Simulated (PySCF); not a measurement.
## C7H10F6: NMR shielding calculation

The run: NMR shielding calculation of C7H10F6. Method and program: GIAO KT3/6-31G* NMR shielding, non-relativistic, gas phase (PySCF 2.14.0).

The geometry comes from this level: GFN2-xTB. Figures and captions count atoms from 1; the log counts them from 0 in places.

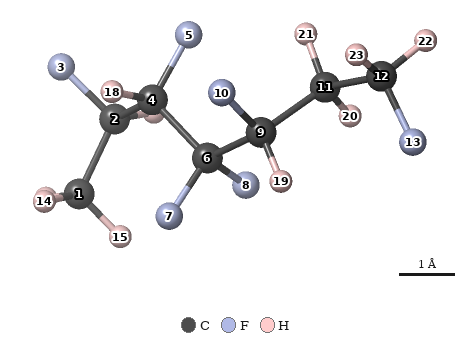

*The structure as given in the input (ball-and-stick view, seen at a tilt; atoms are numbered from 1 in the order of the input).*

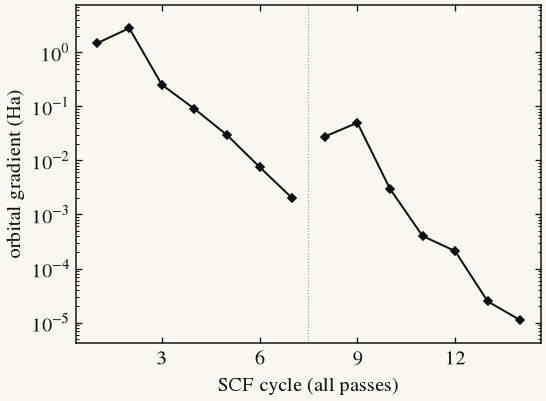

*Convergence of the self-consistent field: orbital gradient against the SCF cycle. The dotted line marks the change from a coarse to the final integration grid.*

The first 7 cycles use a coarse grid, the final grid takes over at cycle 8, and the field converges after 14 cycles in all.

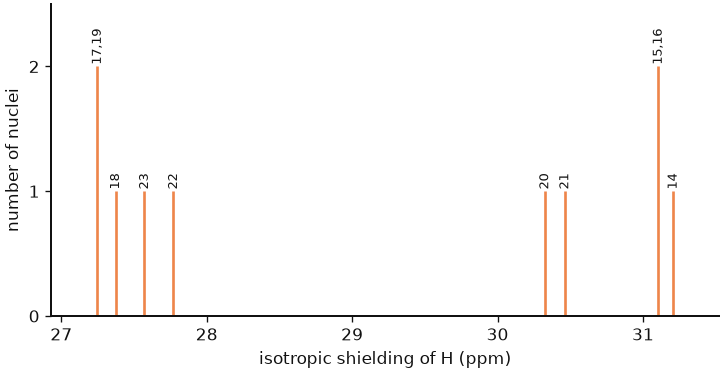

*Isotropic shieldings of the hydrogen nuclei in this fixed geometry, labelled by atom number; shielding grows to the right, so chemical shift grows to the left.*

The least shielded is H17 (27.2 ppm), the most shielded H14 (31.2 ppm).

The input and output of the run follow.

Input:
```
{"job": {"xc": "KT3", "basis": "6-31G*", "kind": "nmr", "pop": false}, "charge": 0, "multiplicity": 1}
C      3.268291     0.419097    -0.330620
C      2.350598    -0.779758    -0.489226
F      3.039910    -1.916671    -0.120359
C      1.087038    -0.732741     0.383631
F      0.283559    -1.790961     0.038589
C      0.280974     0.569829     0.228400
F      0.944579     1.561714     0.883545
F      0.253599     0.969451    -1.071932
C     -1.162441     0.511801     0.773239
F     -1.122818    -0.142252     1.982219
C     -2.159458    -0.172900    -0.157421
C     -3.581672     0.038851     0.346083
F     -3.917391     1.367887     0.258887
H      3.476476     0.604140     0.720262
H      2.823070     1.304907    -0.771336
H      4.204479     0.206315    -0.840508
H      2.055437    -0.929867    -1.535818
H      1.344646    -0.857983     1.442998
H     -1.477279     1.543490     0.982787
H     -2.059198     0.252637    -1.156504
H     -1.955465    -1.241983    -0.196904
H     -4.300914    -0.511294    -0.266781
H     -3.680772    -0.246725     1.397689
```

The first line tells a small driver script what to run in PySCF; the rest is the geometry in Å.

Launch command:
```bash
OMP_NUM_THREADS=1 python <driver script> task.json out
```

The program's output:
```
coarse grid: 20320 points
cycle   1  E = -882.9192737655  dE =  1.539e+00  |g| = 1.465e+00  |ddm| = 4.353e+00
cycle   2  E = -881.9691771488  dE =  9.501e-01  |g| = 2.806e+00  |ddm| = 3.751e+00
cycle   3  E = -883.2609456290  dE = -1.292e+00  |g| = 2.522e-01  |ddm| = 2.792e+00
cycle   4  E = -883.2751545434  dE = -1.421e-02  |g| = 9.019e-02  |ddm| = 3.601e-01
cycle   5  E = -883.2768435448  dE = -1.689e-03  |g| = 2.949e-02  |ddm| = 9.254e-02
cycle   6  E = -883.2770051416  dE = -1.616e-04  |g| = 7.560e-03  |ddm| = 2.971e-02
cycle   7  E = -883.2770149125  dE = -9.771e-06  |g| = 2.005e-03  |ddm| = 7.573e-03
final grid: 201800 points
cycle   8  E = -883.1956465413  dE = -2.004e-04  |g| = 2.771e-02  |ddm| = 6.350e-02
cycle   9  E = -883.1953594187  dE =  2.871e-04  |g| = 4.979e-02  |ddm| = 6.061e-02
cycle  10  E = -883.1957648374  dE = -4.054e-04  |g| = 2.993e-03  |ddm| = 4.082e-02
cycle  11  E = -883.1957670020  dE = -2.165e-06  |g| = 4.014e-04  |ddm| = 3.490e-03
cycle  12  E = -883.1957670245  dE = -2.249e-08  |g| = 2.099e-04  |ddm| = 4.673e-04
cycle  13  E = -883.1957670321  dE = -7.601e-09  |g| = 2.463e-05  |ddm| = 1.807e-04
cycle  14  E = -883.1957670322  dE = -1.035e-10  |g| = 1.108e-05  |ddm| = 3.200e-05
converged SCF energy = -883.1957670322

GIAO shielding tensors (ppm)
atom      isotropic    diamagn.    paramagn.     s11        s22        s33       span
  0 C      174.546     250.495     -75.949    159.536    176.206    187.897     28.361
  1 C      105.593     246.115    -140.521     75.952     95.705    145.123     69.171
  2 F      379.810     466.713     -86.904    364.256    385.318    389.855     25.600
  3 C      101.523     244.043    -142.521     78.881     92.544    133.144     54.264
  4 F      392.731     475.105     -82.374    373.169    389.584    415.439     42.270
  5 C       74.853     244.593    -169.740     64.770     74.021     85.766     20.996
  6 F      299.080     474.891    -175.811    227.358    327.211    342.673    115.315
  7 F      324.254     477.031    -152.777    237.175    352.203    383.384    146.209
  8 C      104.336     244.354    -140.019     79.521     95.442    138.043     58.522
  9 F      404.534     473.849     -69.315    382.918    403.210    427.475     44.557
 10 C      158.245     250.879     -92.634    151.118    157.341    166.275     15.156
 11 C      117.147     240.277    -123.129     83.505     99.760    168.177     84.673
 12 F      417.359     472.559     -55.200    373.927    425.134    453.016     79.089
 13 H       31.208      30.108       1.100     27.625     30.636     35.364      7.739
 14 H       31.088      30.426       0.662     26.300     32.162     34.802      8.502
 15 H       31.123      27.892       3.232     27.390     28.772     37.208      9.819
 16 H       27.224      30.837      -3.614     24.928     27.235     29.508      4.580
 17 H       27.373      30.456      -3.083     26.314     26.952     28.853      2.540
 18 H       27.273      30.217      -2.945     25.281     27.869     28.668      3.387
 19 H       30.325      31.902      -1.577     25.534     31.805     33.636      8.102
 20 H       30.462      32.210      -1.748     25.093     31.716     34.579      9.486
 21 H       27.771      26.388       1.383     23.020     28.331     31.963      8.942
 22 H       27.572      27.206       0.366     23.294     28.619     30.803      7.509
```

Results in brief:

| quantity | value |
| --- | --- |
| outcome | converged |
| total energy | −883.195767 hartree |
| HOMO | −7.19 eV |
| LUMO | 0.71 eV |
| dipole moment | 0.68 D |
| isotropic shielding, C | 74.9 to 174.5 ppm |
| isotropic shielding, F | 299.1 to 417.4 ppm |
| isotropic shielding, H | 27.2 to 31.2 ppm |
| hardware | 1 CPU thread, shared host |
| wall time | 66 s |
| peak memory | 0.88 GiB |

Hardware: one thread of AMD EPYC 7B13. The machine was shared with other jobs.
